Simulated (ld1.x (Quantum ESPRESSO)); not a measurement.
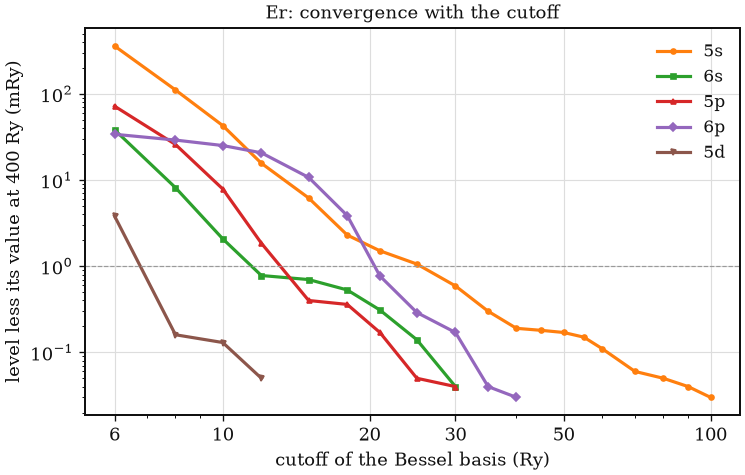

The pseudo-atom Hamiltonian at the reference potential is diagonalised in spherical Bessel functions (20 bohr box) up to the cutoff. Curves: distance of each valence level from its value at 400 Ry.

| Quantity | Value |
| --- | --- |
| Element | erbium |
| Generator | ld1.x (Quantum ESPRESSO) 7.5 |
| Type | PAW |
| Functional | LDA (PZ) |
| Relativity | scalar-relativistic |
| Frozen core | [Kr] 4d10 4f11 |
| Valence charge | 11 |
| Reference configuration | 5s2 5p6 5d1 6s1.5 6p0.5 |
| Partial waves | 5s (bound): rcutus 1.42 bohr; 6s (bound): rcutus 1.42 bohr; 5p (bound): rcutus 2.50 bohr; 6p (bound): rcutus 2.50 bohr; 5d (bound): rcutus 3.60 bohr; 5d channel at 0.15 Ry: rcutus 3.60 bohr |
| Local potential | all-electron potential smoothed inside 3.50 bohr (lloc = -1) |
| Core correction | a·sin(br)/r model core, default radius (core density twice the valence density) |
| Augmentation charge | BESSEL, radius 1.75 bohr |

What cutoffs are needed for 10 mRy and 1 mRy in the sum of levels?

Answer. 18 Ry and 35 Ry, on the ladder of cutoffs that was run.

Which occupied shell is the hardest?

Answer. 5s: its level needs 30 Ry to come within 1 mRy, against 21 Ry for 6p.

At which cutoff does each level come within 1 mRy for good?

Answer. 5s: 30 Ry; 6s: 12 Ry; 5p: 15 Ry; 6p: 21 Ry; 5d: 8 Ry.

Run time: the calculation behind this needed 1.9 s of wall time on one thread (processor not recorded).
